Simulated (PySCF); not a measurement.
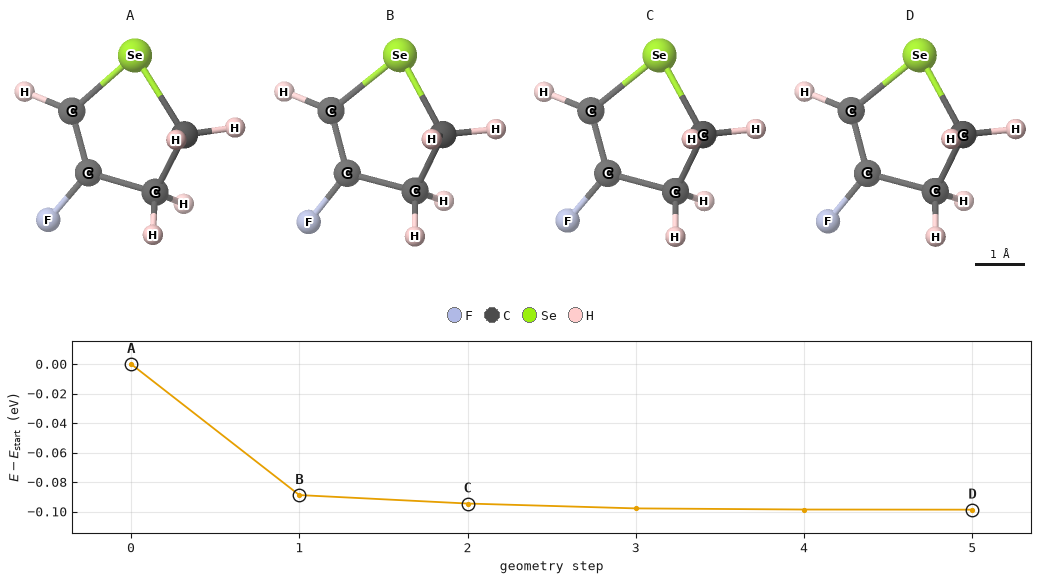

Frames of a relaxation of C4H5FSe, marked on the history of the run. Style: ball-and-stick. Shown at a tilt.

The start comes from GFN2-xTB. Its atoms were then displaced at random by about 0.01 Å.

Theory: PBE0-D3(BJ)/def2-SVP geometry optimisation, gas phase in PySCF 2.14.0, density-fitted response routines. 

Question: Describe the path.

Answer: After 5 geometry steps the energy has fallen by 0.099 eV. The Se atom moves most after the best rigid fit: 0.12 Å. Largest moves by element: Se 0.12 Å, F 0.11 Å, H 0.11 Å, C 0.04 Å. Near-neighbour distances that change, for instance: C–Se 1.845 → 1.897 Å, C–Se 2.007 → 1.976 Å, C–H 1.069 → 1.097 Å, C–H 1.087 → 1.106 Å. From step 0 to 1: the F atom moves most (0.13 Å), energy −0.089 eV. From step 1 to 2: the F atom moves most (0.05 Å), energy −0.006 eV. From step 2 to 5: the F atom moves most (0.02 Å), energy −0.004 eV.

```tsv
step	E − E(0), eV
0	0.0000
1	-0.0888
2	-0.0945
3	-0.0978
4	-0.0986
5	-0.0987
```

Cost: the PBE0-D3(BJ)/def2-SVP geometry optimisation behind this (11 atoms in its input) took 36 s (wall time) on one thread of Intel Xeon Platinum 8488C, with a peak memory of 0.54 GiB. The host was shared with other jobs.
